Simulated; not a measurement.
# ClGaHO (SMILES [OH][Ga][Cl]) (doublet): what the fields show

```xyz
4

O     1.2012   -0.3278   -0.3417
Ga   -0.4246   -0.9191    0.1229
Cl   -1.9651    0.5525    0.5552
H     1.2441    0.6343   -0.3568
```

Geometry: PBE0-D4/def2-TZVP.

Computed with an electronic-structure code, UKS PBE0-D4/def2-TZVPP.

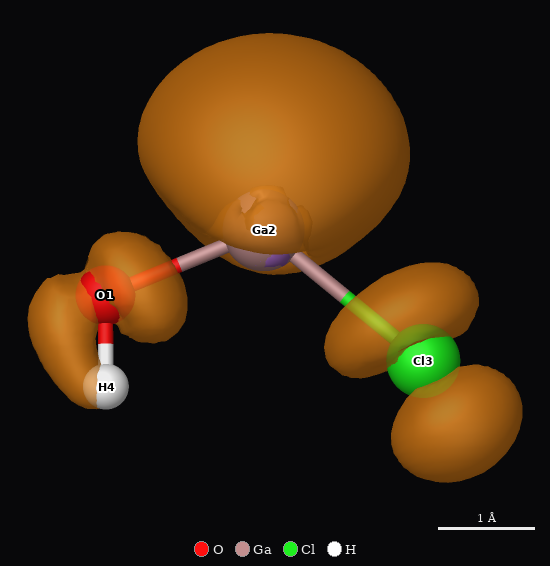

Figure 1. Isosurfaces of the spin density (α minus β) at +0.015 (orange) and −0.015 e/Å³ (purple), seen across its widest extent.

Where is the unpaired spin?

The unpaired spin (1 electron) lies mostly on Ga2 (about 0.8), Cl3 (about 0.1) and O1 (about 0.1), in electrons by Hirshfeld's partition.

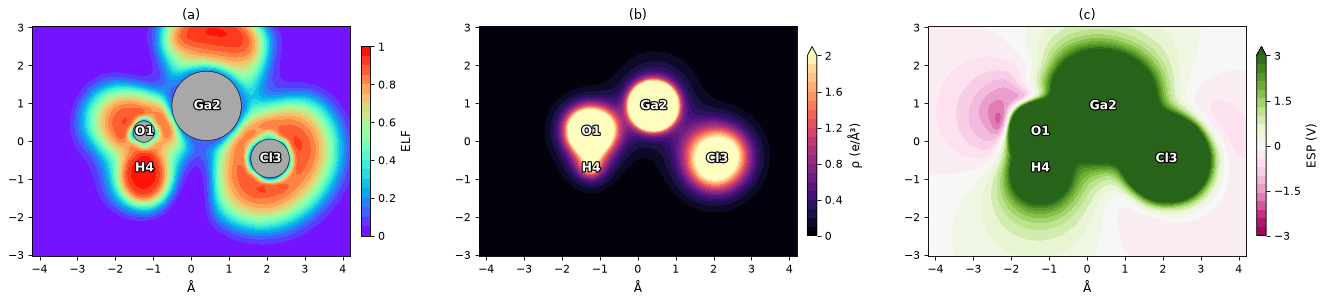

Figure 2. (a) ELF; (b) total electron density; (c) molecular electrostatic potential on the molecular plane. Grey discs cover the atomic cores in the ELF map.

Read the bonding off the picture.

The plane passes through O, Ga, Cl and H nuclei. Ga–O (1.79 Å): ρ is about 0.91 e/Å³ halfway; the ELF peaks at about 0.85 in the valence shell of O, 0.6 Å from its nucleus, and is about 0.25 at the midpoint. Ga–Cl (2.17 Å): the density is about 0.68 e/Å³ at the midpoint; the ELF peaks at about 0.80 in the valence shell of Cl, 0.8 Å from its nucleus, and is about 0.55 at the midpoint. O–H (0.96 Å): ρ at the midpoint is about 3.8 e/Å³; the ELF climbs to about 1 towards the hydrogen, as it does in any bond to H (a covalent bond by its length). The ELF also peaks beside Cl3 and O1, away from the bonds: non-bonding electrons, paired or unpaired. In this plane, outside the dense part of the molecule, the potential is most negative (−1.9 V) near O1.

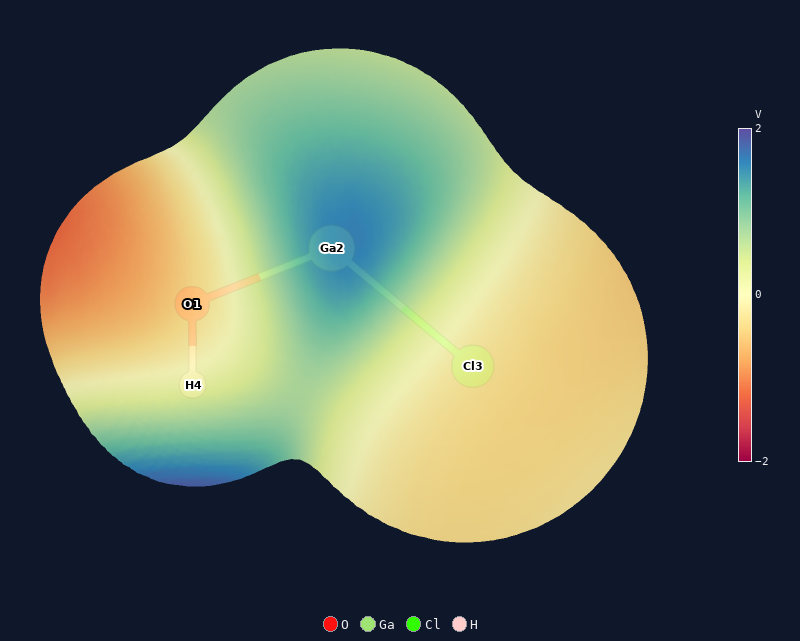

Figure 3. The molecular electrostatic potential painted on the density surface at 0.001 e/bohr³, seen across its widest extent; red is negative and blue positive.

Describe the electrostatic potential map.

The most negative region (about −1.2 V, or −28 kcal/mol for a unit charge) lies over O1, the most positive (about +1.8 V, or +42 kcal/mol for a unit charge) over H4. O1 is a likely acceptor of a hydrogen bond.

Run time: the PBE0-D4/def2-TZVPP single point behind this (4 atoms in its input) took 4 s (wall time) on 2 threads (processor not recorded). Launch command: `dft run in.yaml --threads 2 --pin off --events-out ev --progress --plain --max-ram 32768MiB --backend cpu`. The program was a development build.
